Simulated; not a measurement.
## Geometry relaxation, with input and output: AlH₃OF₂

- system: AlH₃OF₂
- method: RKS PBE0-D4/def2-SVP

The input holds or restrains some coordinates. It belongs to a series of runs on one base structure; here: pulled along the bonds that form and break, towards end B.

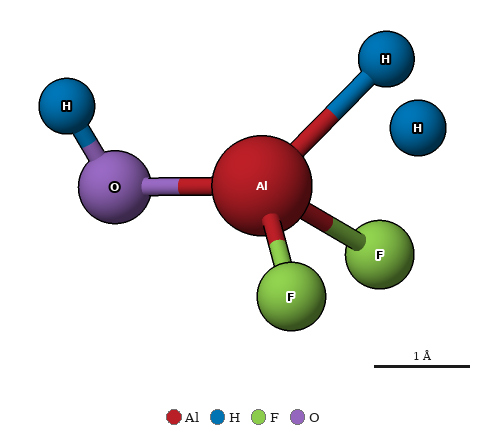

Figure 1. The structure as given in the input (ball-and-stick view, seen at a tilt). Sticks mark near contacts.

The input:
```yaml
crystal:
  periodic: [false, false, false]
  atoms:
    - { symbol: Al, position_ang: [0.0, 0.0, 0.0] }
    - { symbol: H, position_ang: [0.0, 0.0, 1.91] }
    - { symbol: F, position_ang: [1.4635, 0.0, -0.845] }
    - { symbol: O, position_ang: [-1.5415, 0.0, -0.89] }
    - { symbol: H, position_ang: [-2.0512, -0.8467, -0.6815] }
    - { symbol: F, position_ang: [0.0892, 1.8864, 0.6275] }
    - { symbol: H, position_ang: [0.0478, 1.0118, 1.7645] }
basis:
  gaussian: { orbitals: def2-SVP }
hamiltonian:
  xc: pbe0
  dispersion: d4
relax:
  f_tol: 0.15
  max_steps: 25
  restrain:
    - { distance: [0, 5], at: 1.69, k: 30.0 }
    - { distance: [6, 1], at: 0.66, k: 30.0 }
    - { distance: [0, 1], at: 2.76, k: 30.0 }
    - { distance: [6, 5], at: 2.12, k: 30.0 }
output:
  orbitals: {}
```

Machine: 1 thread of Arm Neoverse N1, 24 GiB of memory available, shared host.

Command:
```bash
dft run input.yaml --threads 1 --pin off --max-ram 2048MiB --backend cpu --events-out ev --progress --plain --runs-dir out
```

Output:
```
The last accepted step is kept in [file] (removed where the run ends without a failure and the disk answers)
Engine: dft, aarch64-unknown-linux-gnu
Functional definition: PBE0
  parameter a = 0.25
  parameter kappa = 0.804
  parameter beta = 0.06672455060314922
  exchange = (1 - a)*pbe_x(kappa = kappa, mu = beta*pi^2/3) + a*exact_x
  correlation = pbe_c(beta = beta)
747 factors; integrals over basis functions are off by at most 4.0e-4 eV
mean field evaluation 1: about -14102.6553 eV, gradient 6.6e1 eV
mean field evaluation 2: about -14074.5542 eV, gradient 1.4e2 eV
mean field evaluation 4: about -14110.2732 eV, gradient 9.3e0 eV
mean field evaluation 8: about -14110.4245 eV, gradient 1.5e-1 eV
mean field -14110.42454795 eV, -518.5485377479 hartree, gradient 1.3e-5 eV, S^2 0.000000; 0 other end points of the search recorded, 0 dependent functions left out
the calculation of the forces begins
reference -14110.42457707 eV, -518.5485388179 hartree; 21, 21 occupied and 54, 54 virtual orbitals, 747 factors
relax step   1: F+E_penalty+E_count = -14110.50627334 eV  Δ(F+E_penalty+E_count) = +0.000e0 eV  max|allowed force component| = 4.504e0 eV/Å  E_restraint = 21.20490770 eV  max|allowed force component, restraints' pulls added| = 2.414e1 eV/Å  Δτ_max = 0.0000 Å  (25 SCF iters, accepted)
  distance Al 0 - F 5 = 1.9900 Å
  distance H 6 - H 1 = 1.0233 Å
  distance Al 0 - H 1 = 1.9100 Å
  distance H 6 - F 5 = 1.4351 Å
these checks for a lower state are left out or cut short: starts, cluster_reference, orbital_swaps, neighbouring_geometries, increment
747 factors; integrals over basis functions are off by at most 3.7e-4 eV
mean field evaluation 16: about -14110.4058 eV, gradient 1.3e1 eV
mean field -14111.12612119 eV, -518.5743200890 hartree, gradient 1.4e-5 eV, S^2 0.000000; 0 other end points of the search recorded, 0 dependent functions left out
the calculation of the forces begins
reference -14111.12615039 eV, -518.5743211620 hartree; 21, 21 occupied and 54, 54 virtual orbitals, 747 factors
relax step   2: F+E_penalty+E_count = -14111.20475411 eV  Δ(F+E_penalty+E_count) = -6.985e-1 eV  max|allowed force component| = 5.288e0 eV/Å  E_restraint = 8.14275587 eV  max|allowed force component, restraints' pulls added| = 1.409e1 eV/Å  Δτ_max = 0.1949 Å  (33 SCF iters, accepted)
  distance Al 0 - F 5 = 1.8942 Å
  distance H 6 - H 1 = 0.8409 Å
  distance Al 0 - H 1 = 2.2338 Å
  distance H 6 - F 5 = 1.6823 Å
these checks for a lower state are left out or cut short: starts, cluster_reference, orbital_swaps, neighbouring_geometries, increment
747 factors; integrals over basis functions are off by at most 3.6e-4 eV
mean field -14111.90043671 eV, -518.6027756593 hartree, gradient 1.2e-5 eV, S^2 0.000000; 0 other end points of the search recorded, 0 dependent functions left out
the calculation of the forces begins
reference -14111.90046553 eV, -518.6027767185 hartree; 21, 21 occupied and 54, 54 virtual orbitals, 747 factors
relax step   3: F+E_penalty+E_count = -14111.98046534 eV  Δ(F+E_penalty+E_count) = -7.757e-1 eV  max|allowed force component| = 3.900e0 eV/Å  E_restraint = 1.42170807 eV  max|allowed force component, restraints' pulls added| = 7.617e0 eV/Å  Δτ_max = 0.1948 Å  (32 SCF iters, accepted)
  distance Al 0 - F 5 = 1.7549 Å
  distance H 6 - H 1 = 0.7204 Å
  distance Al 0 - H 1 = 2.5081 Å
  distance H 6 - F 5 = 1.9668 Å
these checks for a lower state are left out or cut short: starts, cluster_reference, orbital_swaps, neighbouring_geometries, increment
747 factors; integrals over basis functions are off by at most 3.7e-4 eV
mean field evaluation 32: about -14111.9845 eV, gradient 1.1e1 eV
mean field -14112.29936077 eV, -518.6174358481 hartree, gradient 2.3e-5 eV, S^2 0.000000; 0 other end points of the search recorded, 0 dependent functions left out
the calculation of the forces begins
reference -14112.29938944 eV, -518.6174369020 hartree; 21, 21 occupied and 54, 54 virtual orbitals, 747 factors
relax step   4: F+E_penalty+E_count = -14112.37886293 eV  Δ(F+E_penalty+E_count) = -3.984e-1 eV  max|allowed force component| = 2.289e0 eV/Å  E_restraint = 0.05524190 eV  max|allowed force component, restraints' pulls added| = 1.381e0 eV/Å  Δτ_max = 0.1944 Å  (27 SCF iters, accepted)
  distance Al 0 - F 5 = 1.6621 Å
  distance H 6 - H 1 = 0.7083 Å
  distance Al 0 - H 1 = 2.7364 Å
  distance H 6 - F 5 = 2.1167 Å
these checks for a lower state are left out or cut short: starts, cluster_reference, orbital_swaps, neighbouring_geometries, increment
747 factors; integrals over basis functions are off by at most 3.9e-4 eV
mean field -14112.41509684 eV, -518.6216890704 hartree, gradient 1.8e-5 eV, S^2 0.000000; 0 other end points of the search recorded, 0 dependent functions left out
the calculation of the forces begins
reference -14112.41512559 eV, -518.6216901269 hartree; 21, 21 occupied and 54, 54 virtual orbitals, 747 factors
relax step   5: F+E_penalty+E_count = -14112.49555572 eV  Δ(F+E_penalty+E_count) = -1.167e-1 eV  max|allowed force component| = 1.450e0 eV/Å  E_restraint = 0.07437709 eV  max|allowed force component, restraints' pulls added| = 3.903e-1 eV/Å  Δτ_max = 0.2000 Å  (26 SCF iters, accepted)
  distance Al 0 - F 5 = 1.6666 Å
  distance H 6 - H 1 = 0.7241 Å
  distance Al 0 - H 1 = 2.7482 Å
  distance H 6 - F 5 = 2.1326 Å
these checks for a lower state are left out or cut short: starts, cluster_reference, orbital_swaps, neighbouring_geometries, increment
747 factors; integrals over basis functions are off by at most 3.9e-4 eV
mean field -14112.44706698 eV, -518.6228639512 hartree, gradient 1.1e-5 eV, S^2 0.000000; 0 other end points of the search recorded, 0 dependent functions left out
the calculation of the forces begins
reference -14112.44709574 eV, -518.6228650081 hartree; 21, 21 occupied and 54, 54 virtual orbitals, 747 factors
relax step   6: F+E_penalty+E_count = -14112.52741772 eV  Δ(F+E_penalty+E_count) = -3.186e-2 eV  max|allowed force component| = 1.164e0 eV/Å  E_restraint = 0.08466912 eV  max|allowed force component, restraints' pulls added| = 9.188e-1 eV/Å  Δτ_max = 0.1252 Å  (27 SCF iters, accepted)
  distance Al 0 - F 5 = 1.6780 Å
  distance H 6 - H 1 = 0.7338 Å
  distance Al 0 - H 1 = 2.7549 Å
  distance H 6 - F 5 = 2.1254 Å
these checks for a lower state are left out or cut short: starts, cluster_reference, orbital_swaps, neighbouring_geometries, increment
747 factors; integrals over basis functions are off by at most 3.4e-4 eV
mean field -14112.49681568 eV, -518.6246921822 hartree, gradient 1.5e-5 eV, S^2 0.000000; 0 other end points of the search recorded, 0 dependent functions left out
the calculation of the forces begins
reference -14112.49684452 eV, -518.6246932420 hartree; 21, 21 occupied and 54, 54 virtual orbitals, 747 factors
relax step   7: F+E_penalty+E_count = -14112.57704626 eV  Δ(F+E_penalty+E_count) = -4.963e-2 eV  max|allowed force component| = 1.664e0 eV/Å  E_restraint = 0.06049183 eV  max|allowed force component, restraints' pulls added| = 4.259e-1 eV/Å  Δτ_max = 0.1998 Å  (27 SCF iters, accepted)
  distance Al 0 - F 5 = 1.6705 Å
  distance H 6 - H 1 = 0.7197 Å
  distance Al 0 - H 1 = 2.7551 Å
  distance H 6 - F 5 = 2.1281 Å
these checks for a lower state are left out or cut short: starts, cluster_reference, orbital_swaps, neighbouring_geometries, increment
747 factors; integrals over basis functions are off by at most 3.5e-4 eV
mean field evaluation 64: about -14112.5374 eV, gradient 1.3e-3 eV
mean field -14112.53744743 eV, -518.6261853717 hartree, gradient 1.0e-5 eV, S^2 0.000000; 0 other end points of the search recorded, 0 dependent functions left out
the calculation of the forces begins
reference -14112.53747618 eV, -518.6261864280 hartree; 21, 21 occupied and 54, 54 virtual orbitals, 747 factors
relax step   8: F+E_penalty+E_count = -14112.61767800 eV  Δ(F+E_penalty+E_count) = -4.063e-2 eV  max|allowed force component| = 1.604e0 eV/Å  E_restraint = 0.06275787 eV  max|allowed force component, restraints' pulls added| = 1.085e-1 eV/Å  Δτ_max = 0.2000 Å  (27 SCF iters, accepted)
```

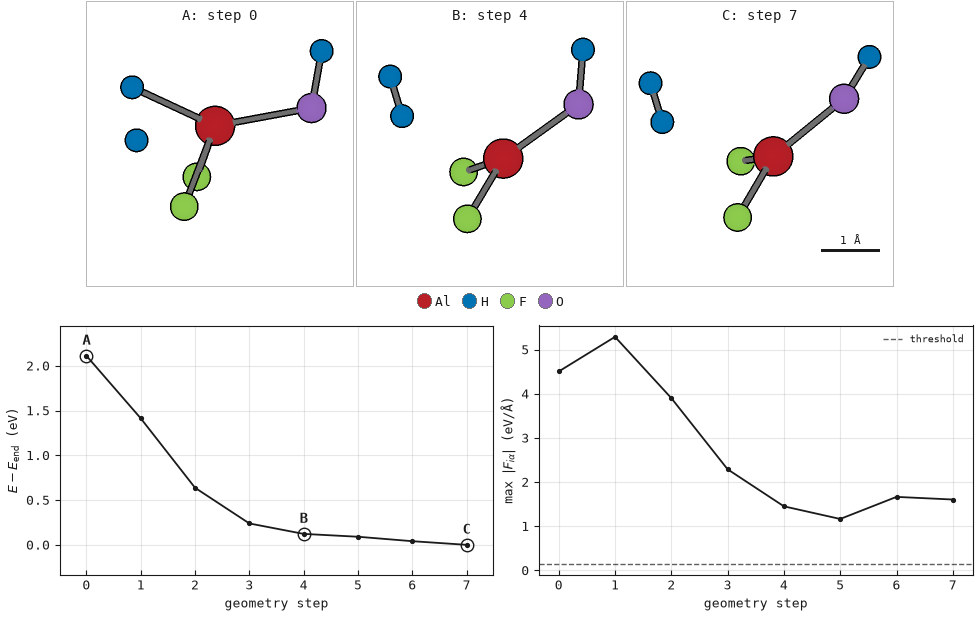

Figure 2. Frames of the restrained relaxation (ball-and-stick view, seen at an oblique angle) above the curves, on which the letters mark them (the first geometry is step 0 here and step 1 in the log).

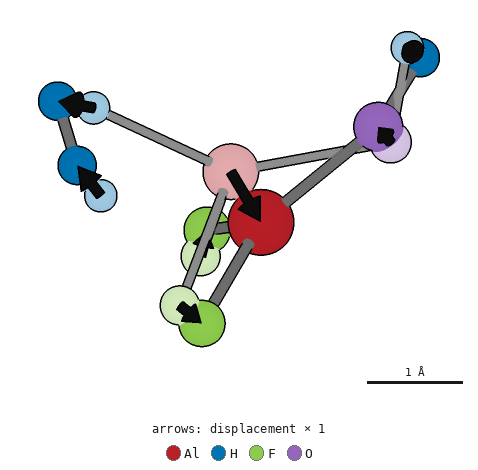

Figure 3. Start (faint) and end (solid) with the displacements as black arrows, at true length (ball-and-stick view, seen at an oblique angle). The two geometries are laid on each other by the best rigid fit. The atom that moves furthest after the best rigid fit is Al1 (0.63 Å). By element the largest moves are Al 0.63 Å, H 0.45 Å, F 0.31 Å, O 0.24 Å. Distances before and after: Al1–H2 1.910 → 2.755 Å, Al1–F6 1.990 → 1.672 Å, H2–H7 1.023 → 0.721 Å, Al1–O4 1.780 → 1.671 Å. New bonds form: H2–H7 (1.02 → 0.72 Å). Among the angles that change: Al1–O4–H5 109.5° → 131.8°, F3–Al1–F6 96.8° → 118.3°, O4–Al1–F6 101.3° → 116.9°. After 7 geometry steps the energy has fallen by 2.111 eV. The largest force component goes from 4.5 to 1.6 eV/Å. (Atoms are counted from 1 in the order of the input.)

```
  distance Al 0 - F 5 = 1.6716 Å
  distance H 6 - H 1 = 0.7213 Å
  distance Al 0 - H 1 = 2.7552 Å
  distance H 6 - F 5 = 2.1281 Å
747 factors; integrals over basis functions are off by at most 3.5e-4 eV
mean field -14112.53744743 eV, -518.6261853717 hartree, gradient 1.0e-5 eV, S^2 0.000000; 1 other end points of the search recorded, 0 dependent functions left out
the calculation of the forces begins
reference -14112.53747618 eV, -518.6261864280 hartree; 21, 21 occupied and 54, 54 virtual orbitals, 747 factors
Total energy: -14112.61770674 eV, -518.6291348468 hartree
Atom 0 at    -0.053974     0.497459    -0.369349 Å, force     0.047872     0.521775     0.400927 eV/Å
Atom 1 at     0.051577     0.087121     2.353051 Å, force    -0.121353    -1.603951     0.657673 eV/Å
Atom 2 at     1.339156    -0.275763    -0.802978 Å, force    -0.003316    -0.025891     0.002865 eV/Å
Atom 3 at    -1.593124    -0.075382    -0.676123 Å, force    -0.108548    -0.002106     0.036134 eV/Å
Atom 4 at    -1.906489    -0.922825    -0.983018 Å, force     0.024833    -0.086541    -0.077503 eV/Å
Atom 5 at     0.064614     2.010189     0.331939 Å, force     0.035778    -0.309007    -0.376682 eV/Å
Atom 6 at     0.106041     0.730700     2.031978 Å, force     0.124734     1.505721    -0.643412 eV/Å
Dipole moment:    -0.226784    -0.415882    -0.072778 e Å
```

Trajectory as extended XYZ (Å, eV, eV/Å), 8 frames, from step=1 to step=8:
```
7
Properties=species:S:1:pos:R:3:forces:R:3 step=1 energy=-14110.50627
Al    0.0000    0.0000    0.0000   -0.4063   4.5035  -0.7455
H     0.0000    0.0000    1.9100    0.0894   0.7489  -0.3895
F     1.4635    0.0000   -0.8450   -0.6951  -0.8860   0.7710
O    -1.5415    0.0000   -0.8900    0.5095  -2.7674   1.8786
H    -2.0512   -0.8467   -0.6815    0.6978   1.7729  -0.7078
F     0.0892    1.8864    0.6275   -0.1658  -2.5324   0.6639
H     0.0478    1.0118    1.7645   -0.0294  -0.8396  -1.4708
7
Properties=species:S:1:pos:R:3:forces:R:3 step=2 energy=-14111.20475
Al   -0.0043    0.1056   -0.1388   -0.3601   5.2877   0.1664
H     0.0036    0.0625    2.0946    0.0381   0.4187  -0.2826
F     1.4823   -0.0103   -0.8590   -0.0308  -1.0291   0.2579
O    -1.5559   -0.0146   -0.8979    0.3769  -2.0115   1.2389
H    -2.0474   -0.8410   -0.6830    0.2224   0.9600  -0.5406
F     0.0883    1.8815    0.5139   -0.2116  -2.6445  -0.6976
H     0.0411    0.8678    1.8557   -0.0349  -0.9813  -0.1422
7
Properties=species:S:1:pos:R:3:forces:R:3 step=3 energy=-14111.98047
Al   -0.0080    0.2473   -0.2724   -0.3050   3.9004   0.2861
H     0.0062    0.0790    2.2300   -0.0882  -2.0621   0.6708
F     1.4954   -0.0341   -0.8627    0.3215  -0.9979  -0.0357
O    -1.5614   -0.0358   -0.8950    0.3348  -0.9719   0.5867
H    -2.0460   -0.8396   -0.6844   -0.1495   0.0936  -0.2690
F     0.0854    1.8755    0.3758   -0.2017  -1.6781  -0.5305
H     0.0363    0.7591    1.9943    0.0882   1.7160  -0.7085
7
Properties=species:S:1:pos:R:3:forces:R:3 step=4 energy=-14112.37886
Al   -0.0179    0.3973   -0.3958    0.3320   0.8090  -0.3188
H     0.0080    0.0534    2.3188   -0.1024  -2.2889   0.8072
F     1.5131   -0.0950   -0.8547   -0.7430  -0.3496   0.1545
O    -1.5717   -0.0581   -0.8961    0.6330  -0.1849   0.3113
H    -2.0405   -0.8597   -0.6758   -0.1375  -0.1857  -0.1227
F     0.0798    1.8962    0.3159   -0.0832   0.0894  -0.0222
H     0.0370    0.7172    2.0732    0.1011   2.1106  -0.8094
7
Properties=species:S:1:pos:R:3:forces:R:3 step=5 energy=-14112.49556
Al    0.0050    0.4870   -0.4289   -0.2541   0.6741   0.2935
H    -0.0924   -0.0034    2.2735   -0.1971  -1.4499   0.6455
F     1.4951   -0.1106   -0.8014   -0.0597  -0.3830  -0.1310
O    -1.5453   -0.0584   -0.8137    0.3736  -0.1696   0.1507
H    -1.9746   -0.8665   -0.5314   -0.0079  -0.0185  -0.1566
F     0.1161    1.9904    0.2816   -0.0688  -0.0515  -0.1964
H     0.0039    0.6130    1.9058    0.2139   1.3984  -0.6056
7
Properties=species:S:1:pos:R:3:forces:R:3 step=6 energy=-14112.52742
Al   -0.0292    0.4867   -0.4465    0.7849   1.1114   0.7436
H    -0.0270    0.0021    2.2654   -0.0951  -1.1639   0.3652
F     1.4512   -0.1639   -0.7907   -0.1835  -0.2224  -0.0997
O    -1.5438   -0.0535   -0.8500   -0.5052  -0.5153  -0.0102
H    -1.9642   -0.8815   -0.6133   -0.0218   0.0505  -0.2010
F     0.0881    1.9764    0.3167   -0.0716  -0.3037  -0.4377
H     0.0326    0.6852    2.0039    0.0921   1.0434  -0.3602
7
Properties=species:S:1:pos:R:3:forces:R:3 step=7 energy=-14112.57705
Al   -0.0269    0.5453   -0.3864   -0.2266   0.0696   0.1803
H    -0.0265    0.0548    2.3247   -0.1485  -1.6639   0.6714
F     1.3429   -0.2413   -0.8703    0.0727   0.0361   0.0606
O    -1.5482   -0.0735   -0.7505   -0.0229  -0.0501   0.2163
H    -1.9105   -0.9637   -0.7873    0.2405   0.3149  -0.0844
F     0.1458    2.0337    0.3520   -0.0787  -0.2846  -0.3997
H     0.0312    0.6962    2.0033    0.1634   1.5780  -0.6447
7
Properties=species:S:1:pos:R:3:forces:R:3 step=8 energy=-14112.61768
Al   -0.0540    0.4975   -0.3693    0.0479   0.5218   0.4009
H     0.0516    0.0871    2.3531   -0.1214  -1.6040   0.6577
F     1.3392   -0.2758   -0.8030   -0.0033  -0.0259   0.0029
O    -1.5931   -0.0754   -0.6761   -0.1085  -0.0021   0.0361
H    -1.9065   -0.9228   -0.9830    0.0248  -0.0865  -0.0775
F     0.0646    2.0102    0.3319    0.0358  -0.3090  -0.3767
H     0.1060    0.7307    2.0320    0.1247   1.5057  -0.6434
```

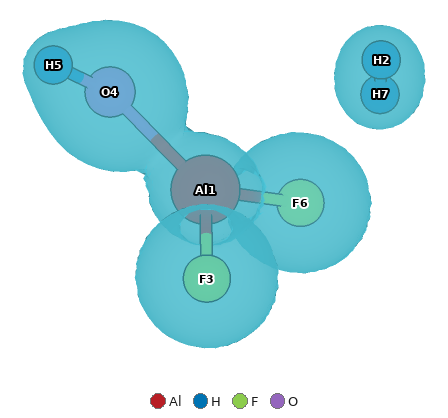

Figure 4. Isosurface of the total electron density at 0.5 e/Å³ (cyan), seen face on. At this value the surface falls into two separate pieces. It is pinched off along the Al···H (2.42 Å) contacts. On the grid the lowest density along these lines, outside the cores, is 0.09 e/Å³ (Al···H, 2.42 Å), 0.69 e/Å³ (Al–F, 1.65 Å), 0.75 e/Å³ (Al–O, 1.67 Å) and 1.8 e/Å³ (H–H, 0.72 Å).

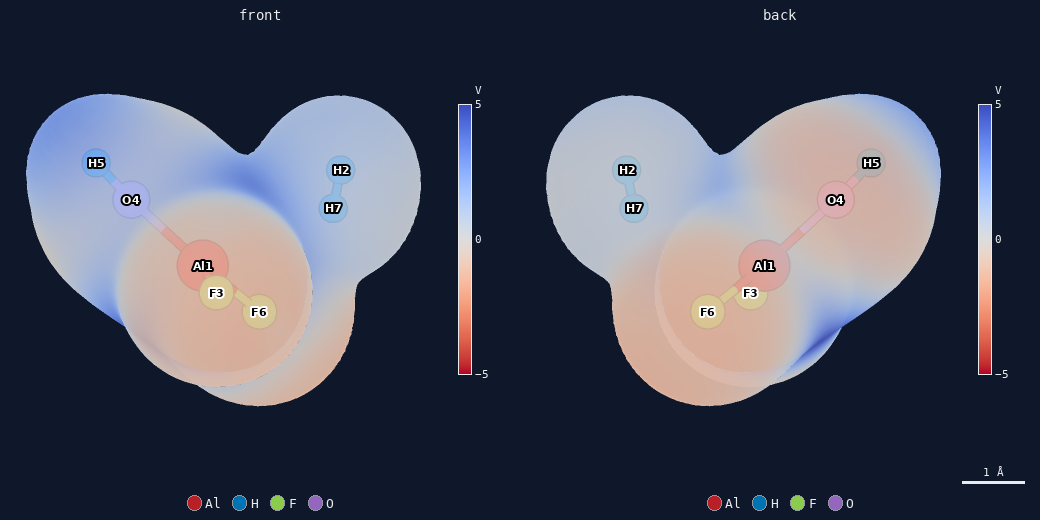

Figure 5. The molecular electrostatic potential painted on the density surface at 0.002 e/bohr³, seen at a tilt and from behind; red is negative and blue positive.

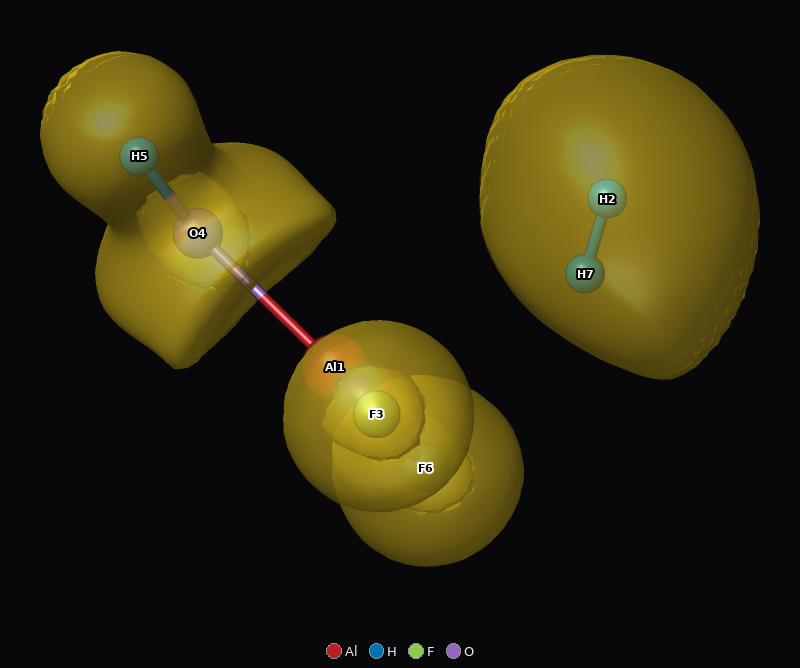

Figure 6. Isosurface of the ELF at 0.75 (yellow), seen at a tilt. Core shells and regions of very low density are left out. Values along the shortest contacts: Al–F (1.65 Å): the ELF peaks at about 0.85 in the valence shell of F, 0.6 Å from its nucleus, and is about 0.25 at the midpoint.

Key numbers:

```json
{"quantity": "outcome", "value": "converged under the restraints of the input"}
{"quantity": "total energy", "value": "−14112.6177 eV"}
{"quantity": "mean-field energy", "value": "−14112.5375 eV"}
{"quantity": "largest force (length of the vector) at the end, held atoms and coordinates included", "value": "1.738 eV/Å"}
{"quantity": "wall time", "value": "34 s"}
{"quantity": "peak memory", "value": "0.14 GiB"}
```
